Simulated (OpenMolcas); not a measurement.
Single-point calculation, with input and output: CH5B (part 1 of 2)

CH5B, computed with MC-PDFT (ftrevPBE)/cc-pVDZ (OpenMolcas 26.06).

A bond length was changed on purpose from its optimised value.

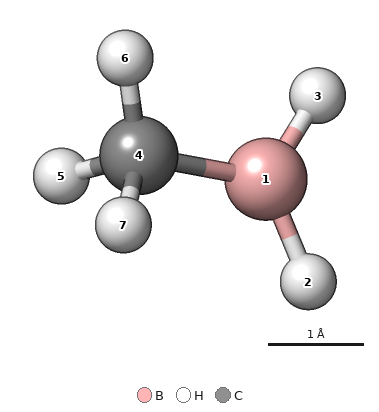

Fig. 1: The structure as given in the input (ball-and-stick view, seen at a tilt; atoms are numbered from 1 in the order of the input). Bond lengths as drawn: B–C 1.56 Å, B–H 1.17 Å and C–H 1.09 to 1.20 Å.

Input file:
```
* CH5B MC-PDFT
>>> EXPORT MOLCAS_PRINT=2
&GATEWAY
Coord
7
angstrom
B        0.394018       0.859911      -0.048985
H        1.564118       0.861131      -0.046255
H       -0.180502       1.876911      -0.116635
C       -0.387982      -0.495159      -0.015525
H       -0.456422      -0.850569      -1.046385
H       -1.409112      -0.417449       0.350255
H        0.170950      -1.361910       0.592050
Basis=cc-pVDZ
Group=NoSym
&SEWARD
&RASSCF
FileOrb=$CurrDir/step2.RasOrb
Spin=1
Nactel=6 0 0
Inactive=5
Ras2=5
OrbListing=Nothing
OrbAppear=Compact
&MCPDFT
KSDFT=FT:revPBE
```

Run as:
```bash
export MOLCAS_MEM=1860
pymolcas step9.inp > step9.log
```

Output:
```
--- Start Module: gateway ---

                                              &GATEWAY

                       available to each process: 1.9 GB of memory, 1 thread

++    Symmetry information:
      ---------------------

                    Character Table for C1

                             E
                    a        1  x, y, xy, Rz, z, xz, Ry, yz, Rx, I
--

++    Basis set information:
      ----------------------

      Basis set label: B.CC-PVDZ.........

      Electronic valence basis set:
      ------------------
      Associated Effective Charge   5.000000 au
      Associated Actual Charge      5.000000 au
      Nuclear Model: Point charge

      Shell  nPrim  nBasis  Cartesian Spherical Contaminant
         s       9       3        X
         p       4       2        X
         d       1       1                 X

      Basis set label: H.CC-PVDZ.........

      Electronic valence basis set:
      ------------------
      Associated Effective Charge   1.000000 au
      Associated Actual Charge      1.000000 au
      Nuclear Model: Point charge

      Shell  nPrim  nBasis  Cartesian Spherical Contaminant
         s       4       2        X
         p       1       1        X

      Basis set label: C.CC-PVDZ.........

      Electronic valence basis set:
      ------------------
      Associated Effective Charge   6.000000 au
      Associated Actual Charge      6.000000 au
      Nuclear Model: Point charge

      Shell  nPrim  nBasis  Cartesian Spherical Contaminant
         s       9       3        X
         p       4       2        X
         d       1       1                 X

      Basis set label: H.CC-PVDZ.........

      Electronic valence basis set:
      ------------------
      Associated Effective Charge   1.000000 au
      Associated Actual Charge      1.000000 au
      Nuclear Model: Point charge

      Shell  nPrim  nBasis  Cartesian Spherical Contaminant
         s       4       2        X
         p       1       1        X
--

++    Molecular structure info:
      -------------------------

                    ************************************************
                    **** Cartesian Coordinates / bohr, angstrom ****
                    ************************************************

     Center  Label                x              y              z                     x              y              z
        1      B1               0.744586       1.624996      -0.092568              0.394018       0.859911      -0.048985
        2      H2               2.955755       1.627302      -0.087409              1.564118       0.861131      -0.046255
        3      H3              -0.341099       3.546848      -0.220408             -0.180502       1.876911      -0.116635
        4      C4              -0.733180      -0.935715      -0.029338             -0.387982      -0.495159      -0.015525
        5      H5              -0.862513      -1.607342      -1.977381             -0.456422      -0.850569      -1.046385
        6      H6              -2.662836      -0.788864       0.661886             -1.409112      -0.417449       0.350255
        7      H7               0.323049      -2.573637       1.118812              0.170950      -1.361910       0.592050

                    ***************************************
                    *    InterNuclear Distances / bohr    *
                    ***************************************

               1 B1            2 H2            3 H3            4 C4            5 H5            6 H6
    1 B1       0.000000
    2 H2       2.211176        0.000000
    3 H3       2.211011        3.817275        0.000000
    4 C4       2.957200        4.492289        4.503732        0.000000
    5 H5       4.072260        5.349213        5.470329        2.064626        0.000000
    6 H6       4.243401        6.161807        4.996729        2.054976        3.298000        0.000000
    7 H7       4.390177        5.102352        6.300392        2.262003        3.453360        3.508518

               7 H7
    7 H7       0.000000

                    *******************************************
                    *    InterNuclear Distances / angstrom    *
                    *******************************************

               1 B1            2 H2            3 H3            4 C4            5 H5            6 H6
    1 B1       0.000000
    2 H2       1.170104        0.000000
    3 H3       1.170017        2.020015        0.000000
    4 C4       1.564883        2.377217        2.383272        0.000000
    5 H5       2.154947        2.830682        2.894774        1.092553        0.000000
    6 H6       2.245511        3.260688        2.644155        1.087447        1.745226        0.000000
    7 H7       2.323182        2.700048        3.334024        1.197000        1.827439        1.856628

               7 H7
    7 H7       0.000000

                    **************************************
                    *    Valence Bond Angles / degree    *
                    **************************************
                          Atom centers                 Phi
                      2 H2       1 B1       3 H3       119.36
                      2 H2       1 B1       4 C4       120.04
                      3 H3       1 B1       4 C4       120.57
                      1 B1       4 C4       5 H5       107.03
                      1 B1       4 C4       6 H6       114.49
                      1 B1       4 C4       7 H7       113.86
                      5 H5       4 C4       6 H6       106.37
                      5 H5       4 C4       7 H7       105.82
                      6 H6       4 C4       7 H7       108.63

           ***************************************************************
           *              Valence Dihedral Angles / degree               *
           ***************************************************************
                    Atom centers                       Phi1     Phi2     Theta
           2 H2       1 B1       4 C4       5 H5        120.04   107.03   -84.36
           2 H2       1 B1       4 C4       6 H6        120.04   114.49   158.04
           2 H2       1 B1       4 C4       7 H7        120.04   113.86    32.21
           3 H3       1 B1       4 C4       5 H5        120.57   107.03    93.38
           3 H3       1 B1       4 C4       6 H6        120.57   114.49   -24.22
           3 H3       1 B1       4 C4       7 H7        120.57   113.86  -150.05
--

            Nuclear Potential Energy             31.58526209 au

--- Stop Module: gateway /rc=_RC_ALL_IS_WELL_ ---

--- Start Module: seward ---

                                              &SEWARD

                       available to each process: 1.9 GB of memory, 1 thread

               SEWARD will generate:
                  Multipole Moment integrals up to order  2
                  Kinetic Energy integrals
                  Nuclear Attraction integrals (point charge)
                  One-Electron Hamiltonian integrals
                  Velocity integrals
                  Orbital angular momentum around ( -0.0425   0.2448  -0.0670 )
                  Velocity quadrupole around ( -0.0425   0.2448  -0.0670 )
                  Two-Electron Repulsion integrals

                   Integrals are discarded if absolute value <: 1.00E-14
                   Integral cutoff threshold is set to       <: 1.00E-16

            Nuclear Potential Energy             31.58526209 au

      Basis set specifications :
      Symmetry species         a
      Basis functions           53

--- Stop Module: seward /rc=_RC_ALL_IS_WELL_ ---

--- Start Module: rasscf ---

                                              &RASSCF

                       available to each process: 1.9 GB of memory, 1 thread

      Header of the ONEINT file:
      --------------------------

      OrdInt status: non-squared

      Cartesian coordinates in angstrom:
      -----------------------------------------------------
      No.  Label        X            Y            Z
      -----------------------------------------------------
       1   B1         0.39401800   0.85991100  -0.04898500
       2   H2         1.56411800   0.86113100  -0.04625500
       3   H3        -0.18050200   1.87691100  -0.11663500
       4   C4        -0.38798200  -0.49515900  -0.01552500
       5   H5        -0.45642200  -0.85056900  -1.04638500
       6   H6        -1.40911200  -0.41744900   0.35025500
       7   H7         0.17095000  -1.36191000   0.59205000
      -----------------------------------------------------
      Nuclear repulsion energy =   31.58526209

++    Wave function specifications:
      -----------------------------

      Number of closed shell electrons          10
      Number of electrons in active shells       6
      Max number of holes in RAS1 space          0
      Max nr of electrons in RAS3 space          0
      Number of inactive orbitals                5
      Number of active orbitals                  5
      Number of secondary orbitals              43
      Spin quantum number                      0.0
      State symmetry                             1
--

++    Orbital specifications:
      -----------------------

      Symmetry species                           1
                                                 a
      Frozen orbitals                            0
      Inactive orbitals                          5
      Active orbitals                            5
      RAS1 orbitals                              0
      RAS2 orbitals                              5
      RAS3 orbitals                              0
      Secondary orbitals                        43
      Deleted orbitals                           0
      Number of basis functions                 53
--

++    CI expansion specifications:
      ----------------------------

      Number of CSFs                            50
      Number of spin combinations               55
      Number of determinants                   100
      Number of root(s) required                 1
      Root chosen for geometry opt.              1
      CI root used                               1

      highest root included in the CI            1
      max. size of the explicit Hamiltonian     50
--

++    Optimization specifications:
      ----------------------------

      RASSCF algorithm: Conventional
      Maximum number of macro iterations       200
      Maximum number of SX iterations          100
      Threshold for RASSCF energy            1.000E-08
      Threshold for max MO rotation          1.000E-01
      Threshold for max BLB element          1.000E-04
      Level shift parameter                  5.000E-01
      Make Quasi-Newton update
--

      The MO-coefficients are taken from the file:
      step2.RasOrb
      Title: RASSCF average (pseudo-natural) orbitals

      Total molecular charge    0.00

      ************************************************************************************************************************
      *                                            Wave function control section                                             *
      ************************************************************************************************************************
```

Timing: the OpenMolcas run behind this (7 atoms in its input) took 3.6 s of wall time on one thread of Arm Neoverse V1. The host was shared with other jobs.
